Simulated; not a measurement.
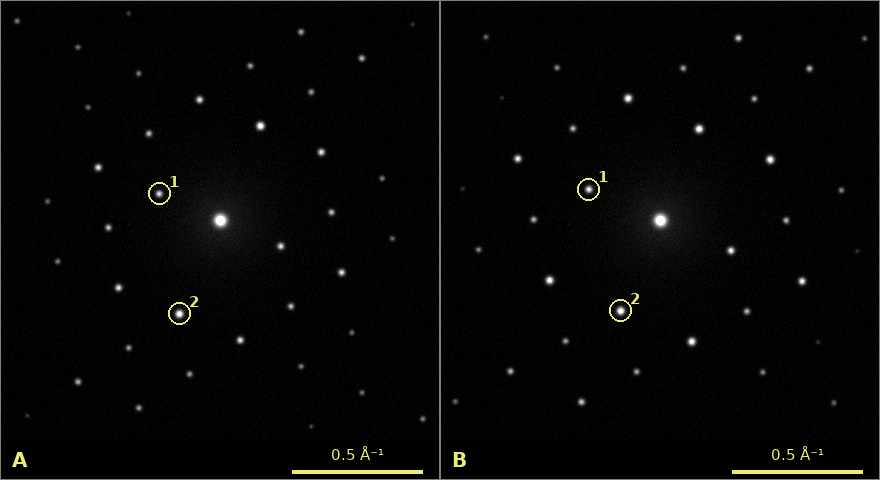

Kinematic electron diffraction patterns (120 kV, B = 0.5 Å², same scale) along [111] of the run's own cell, for the start and the end of one relaxation of KHO2 with the program, DFT, PAW plane waves, r2scan. k mesh 6×6×6. The start is a generated model structure, and the relaxation ends in the nearest stationary point of its symmetry, not necessarily the ground state. Spot 1 is -1 1 0 and spot 2 is -1 -1 2 in both.

Start structure:

```
K H O
1.0
    -2.76298    2.76298    3.31849
     2.76298   -2.76298    3.31849
     2.76298    2.76298   -3.31849
K H O
2 2 4
Direct
  0.25000 0.25000 0.00000
  0.75000 0.75000 0.00000
  0.50000 0.00000 0.50000
  0.00000 0.50000 0.50000
  0.64080 0.14080 0.78160
  0.14080 0.35920 0.50000
  0.35920 0.85920 0.21840
  0.85920 0.64080 0.50000
```

Which pattern belongs to the start structure, and which to the relaxed one?

A is the start: its cell gives d(1) = 3.907 Å, d(2) = 2.529 Å and an angle of 90.0°. B is the relaxed structure, with d(1) = 3.346 Å (-14.4 %), d(2) = 2.613 Å (+3.3 %) and 90.0°.

Name reflections whose intensity changes strongly on relaxation.

0 2 -2 goes from 40 to 84 % of the strongest spot.

Summarise the relaxation behind the change.

The volume changed by -7.5 % to 11.71 Å³ an atom; with the mean shift removed, the atoms moved by up to 0.24 Å relative to the cell; the space group stayed I4/mcm (No. 140); the free energy fell by 120 meV an atom. Relaxed cell: a = 5.358 Å, b = 5.358 Å, c = 5.358 Å, α = 127.60°, β = 127.60°, γ = 77.28°.

Timing: the run behind this (8 atoms in its input) needed 1.8 min of wall time on 2 threads of Arm Neoverse V2, with a peak memory of 0.7 GiB. Launch command: `dft run input.yaml --threads 2 --pin off --max-ram 2560MiB --backend cpu --events-out ev --progress --plain --runs-dir out`. The host was shared, and the program was a development build.
